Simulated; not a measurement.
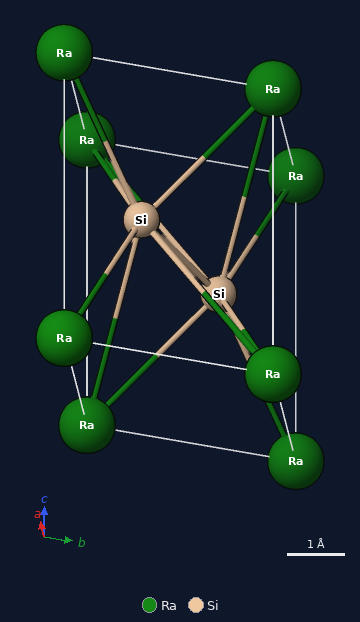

Fig. 1: The input geometry (ball-and-stick view of the cell of the calculation, seen at an oblique angle).

Single-point calculation of RaSi$_{2}$

The run: single-point calculation of RaSi$_{2}$ (P-3m1, 3 atoms in the cell). Method and program: DFT, PBEsol, plane waves, PAW, no spin polarisation.

The structure was built on a prototype by a generator; it need not be a known phase. Some settings of this run were made unusual or wrong on purpose.

**Input**
```yaml
crystal:
  lattice:
    - [4.055536753091, -7.886750094861e-11, 0.0]
    - [-2.027768376477, 3.512197854197, 0.0]
    - [0.0, 0.0, 5.4678272423]
  atoms:
    - { symbol: Ra, position: [0.0, 0.0, 0.0] }
    - { symbol: Si, position: [0.3333333333333, 0.6666666666667, 0.4413873286] }
    - { symbol: Si, position: [0.6666666666667, 0.3333333333333, 0.5586126714] }
basis:
  ecutwfc: 600
  ecutrho_ratio: 5
kpoints:
  mp_grid: { grid: [1, 1, 1] }
hamiltonian:
  xc: pbesol
scf:
  occupations: { method: gaussian, width: 0.05 }
  max_iter: 100
output:
  forces: true
  stress: true
```

Hardware: 4 threads of Arm Neoverse V1, 24 GiB of memory available, shared host.

Command:
```bash
dft run input.yaml --threads 4 --pin off --max-ram 4096MiB --backend cpu --events-out ev --progress --plain --runs-dir out
```

**The program's output**
```
Engine: dft, aarch64-unknown-linux-gnu
Pseudopotentials: kind: paw
Pseudopotential: Ra, paw, valence charge 20, recommended cutoff 540 eV (normal), Ra.paw
Pseudopotential: Si, paw, valence charge 4, recommended cutoff 420 eV (normal), Si.paw
Functional definition: PBEsol
  exchange = pbesol_x
  correlation = pbesol_c
Crystal: 3 atoms, lattice volume = 77.883 Å³
Basis set: ecut = 600 eV, 2559 PW (Γ), exchange–correlation on 80×80×100 points (8 copies of the dense FFT grid, shifted against one another)
Bands: 18, of which v1, the nominal top of the filled ones, is band 14 counted from 1 (13 counted from 0)
Symmetry: 12 space group operations
Space group: P-3m1 (ITA 164), of the structure as read, at distance tolerance 4.3e-5 Å
k-points: 1
Non-local potential: Ra, projectors of the file, l = 0: 3, l = 1: 3, l = 2: 3, l = 3: 3
Non-local potential: Si, projectors of the file, l = 0: 2, l = 1: 2, l = 2: 2
PAW form: soft (Blöchl's): semilocal exchange-correlation on the pseudo side does not see the compensation charge
PAW frozen core: Ra, regenerated for the run's functional, and the local potential with it (the file was generated under x = pbe(κ = 0.804, μ = 0.2195149727645171), c = pbe(β = 0.06672455060314922))
PAW frozen core: Si, regenerated for the run's functional, and the local potential with it (the file was generated under x = pbe(κ = 0.804, μ = 0.2195149727645171), c = pbe(β = 0.06672455060314922))
PAW one-centre angular grid: Ra, 590 points (default); XC on 64 Gauss nodes
PAW one-centre angular grid: Si, 110 points (default); XC on 64 Gauss nodes
Initial density: superposition of atomic densities (chi_scale 0.1, normalization cell, long waves kept (reshape's long-wave potential 0.00 eV rms))
Initial wavefunctions: pseudopotential atomic-orbital guess
Functional: x = pbesol(κ = 0.804, μ = 0.12345679012345678), c = pbesol(β = 0.046)
SCF iter   1: F=—  HF=-16421.616245 eV  |F-HF|=—  |Δ(HF+E_count)|=         —  Δρ=5.68e-2  dr2=6.43e0  ethr=3.10e-3  ⟨swp⟩=5.0  Hψ=94  notcnv=0
preconditioner: auto → Resta (q_TF=auto, 2.301 Å⁻¹)  ε∞=4.6  [insulator: Δε(μ)=2.070 eV  Ē_g=8.926 eV  σ=0.050 eV  W_gap=1.00  n_scr=22 (ndim 8)  ℏωp=16.8 eV  f_vac=0.000  D(μ)=0.00/eV (n_scr^D=0)  ε∞_Penn≈4.6]
SCF iter   2: F=—  HF=-16420.162829 eV  |F-HF|=—  |Δ(HF+E_count)|=    1.45e0  Δρ=3.59e-2  dr2=1.95e0  ethr=3.10e-3  ⟨swp⟩=3.0  Hψ=42  notcnv=0
SCF iter   3: F=—  HF=-16419.520997 eV  |F-HF|=—  |Δ(HF+E_count)|=   6.42e-1  Δρ=5.06e-3  dr2=5.51e-2  ethr=3.10e-3  ⟨swp⟩=3.0  Hψ=32  notcnv=0
SCF iter   4: F=—  HF=-16419.510393 eV  |F-HF|=—  |Δ(HF+E_count)|=   1.06e-2  Δρ=1.65e-3  dr2=2.76e-3  ethr=1.97e-4  ⟨swp⟩=3.0  Hψ=35  notcnv=0
SCF iter   5: F=—  HF=-16419.511344 eV  |F-HF|=—  |Δ(HF+E_count)|=   9.51e-4  Δρ=2.75e-4  dr2=1.10e-4  ethr=9.85e-6  ⟨swp⟩=2.0  Hψ=30  notcnv=0
SCF iter   6: F=—  HF=-16419.511362 eV  |F-HF|=—  |Δ(HF+E_count)|=   1.82e-5  Δρ=9.41e-5  dr2=1.28e-5  ethr=3.93e-7  ⟨swp⟩=2.0  Hψ=26  notcnv=0
SCF iter   7: F=—  HF=-16419.511363 eV  |F-HF|=—  |Δ(HF+E_count)|=   1.37e-6  Δρ=1.29e-5  dr2=1.03e-7  ethr=4.57e-8  ⟨swp⟩=2.0  Hψ=26  notcnv=0
SCF iter   8: F=-16419.511363 eV  HF=-16419.511363 eV  |F-HF|=2.72e-9  |Δ(HF+E_count)|=   1.18e-8  Δρ=2.72e-6  dr2=8.30e-9  ethr=3.57e-10  ⟨swp⟩=5.0  Hψ=69  notcnv=0
SCF 1 converged in 8 iterations: F = -16419.511363 eV  dr2 = 8.30e-9
  greatest PAW one-centre occupation: 0.994 electrons in one spin orbital (limit 2), on the Ra atom at site 0 (counted from 0), in its partial waves of l = 2
```

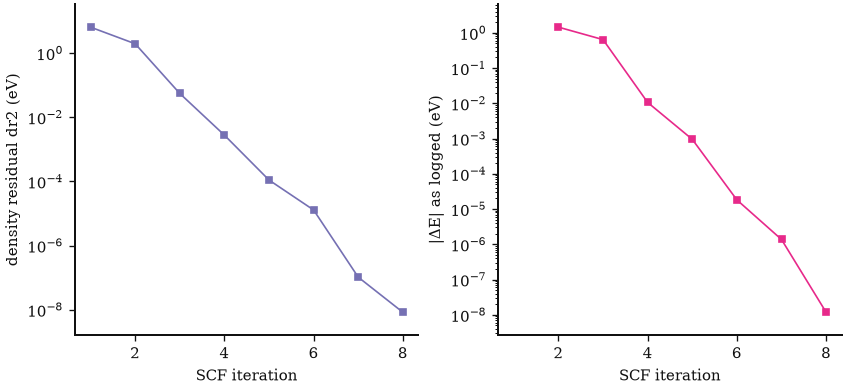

Fig. 2: Convergence of the self-consistent field: density residual dr2 and size of the energy change against the SCF iteration. The residual falls at every step.

```
SCF converged after 8 iterations
Free energy (F): -16419.511363 eV
Harris-Foulkes:  -16419.511363 eV  (|F-HF|=2.72e-9)
Internal energy: -16419.511316 eV  (E = F + TS)
E sigma→0 (E₀):  -16419.511340 eV
Entropy (-TS):   -0.000047 eV (-0.016 meV/atom)
Fermi energy:    9.789168 eV
--- Per-component energies (eV) ---
  E_band       = -484.814487
  E_kinetic    = 424.140576
  E_local      = -3198.081997  (includes V_loc(G=0)·N_el)
  E_nonlocal   = 540.694019
  E_hartree    = 1234.952870
  E_xc         = -706.082757
  E_vxc        = -293.046565  (∫ρ·V_xc dr)
  E_paw        = -12258.796336  (= ΣΔE_a)
  E_vpaw       = -428.425908  (= ΣTr[D̂ρ^β])
  E_aug_tail   = 0.000232  (compensation charges beyond the density's cutoff)
  E_ewald      = -2456.619260
  E_core_change = 0.281336  (= ΣΔE_core)
  E_smearing   = -0.000047  (= −TS)
  E_closure    = 0.000000  (closes the sum)
  Σ components = -16419.511363   (vs F -16419.511363, Δ=0.00e0)
--- Forces (eV/Å), atoms counted from 1 ---
  atom   1  Ra     0.00000000     0.00000000     0.00000000
  atom   2  Si    -0.00000000    -0.00000000    -1.41426830
  atom   3  Si     0.00000000     0.00000000     1.41426830
  max |Σ_I F_I| component: 3.10e-25 eV/Å
--- Stress (GPa, compression-positive) ---
       29.856804      -0.000000       0.000000
       -0.000000      29.856804       0.000000
        0.000000       0.000000      14.846100
  P = ⅓ Tr σ = 24.8532 GPa (248.532 kbar)
```

**What the run reported**

- outcome: converged
- space group (tolerance 0.01 Å): P-3m1 (164)
- electrons treated: 28
- free energy: −16419.5114 eV
- Fermi energy: 9.789 eV
- pressure: 24.85 GPa
- largest force (length of the vector): 1.414 eV/Å
- wall time: 0.51 s (CPU time 1.4 s)
- peak memory: 0.45 GiB

A setting was made wrong on purpose: one k-point for a small cell (`kpoints.mp_grid.grid`). One point cannot sample the zone of a small cell. The program still converged, but the numbers can't be taken as results for the intended system.
